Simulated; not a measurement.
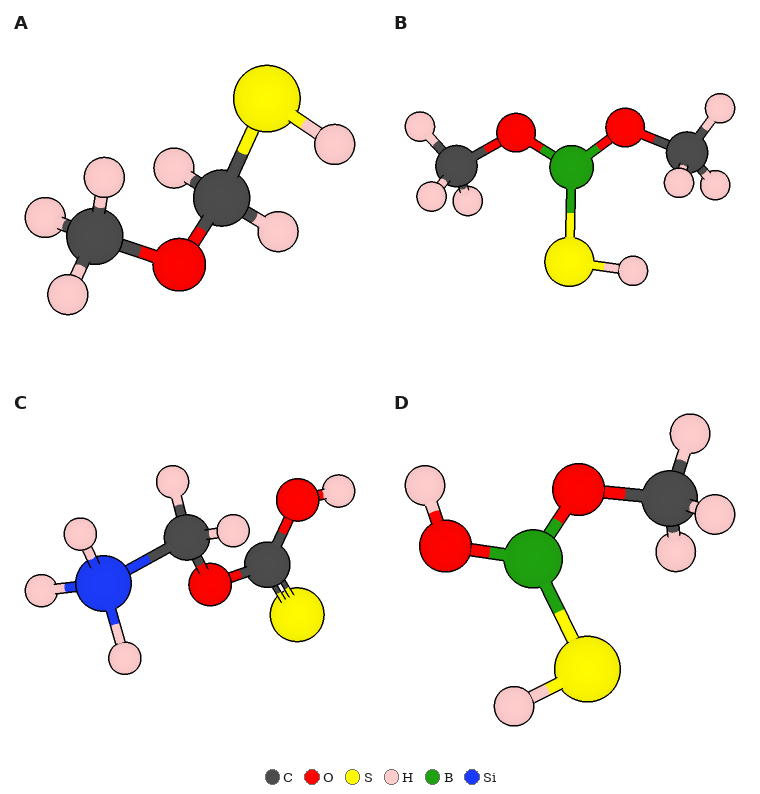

(Drawn from a calculation with the program.)

Which panel belongs to which SMILES?
(1) COCS
(2) OC(=S)OC[SiH3]
(3) COB(O)S
(4) COB(S)OC

A is (1), B is (4), C is (2), D is (3).

Timing: 4 timed runs behind this needed 20 to 81 s of wall time each, on 2 threads of AMD EPYC 7R13, plus one NVIDIA H100 GPU for 2 of the runs. Shared hosts and GPUs; development build.
